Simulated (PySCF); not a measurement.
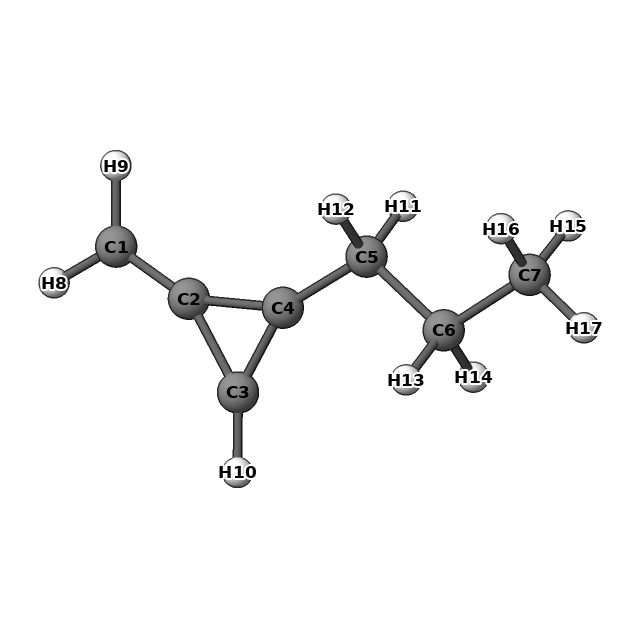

The questions are on isotropic NMR shieldings of the H atoms. Computed geometry: GFN2-xTB optimisation. No frequency run is at hand to confirm it as a minimum. Method: GIAO PBE0/pcSseg-1 NMR shielding, non-relativistic, gas phase (PySCF 2.14.0).

List the isotropic NMR shieldings of the H atoms.

```json
{"atom": "H8", "σ (ppm)": "27.88"}
{"atom": "H9", "σ (ppm)": "27.83"}
{"atom": "H10", "σ (ppm)": "24.02"}
{"atom": "H11", "σ (ppm)": "29.21"}
{"atom": "H12", "σ (ppm)": "29.21"}
{"atom": "H13", "σ (ppm)": "29.93"}
{"atom": "H14", "σ (ppm)": "29.93"}
{"atom": "H15", "σ (ppm)": "30.67"}
{"atom": "H16", "σ (ppm)": "30.67"}
{"atom": "H17", "σ (ppm)": "30.30"}
```

Timing: the PBE0/pcSseg-1 NMR shielding run behind this (17 atoms in its input) took 21 s (wall time) on one thread of Intel Xeon Platinum 8488C, with a peak memory of 0.84 GiB. The host was shared, so the time is rough.
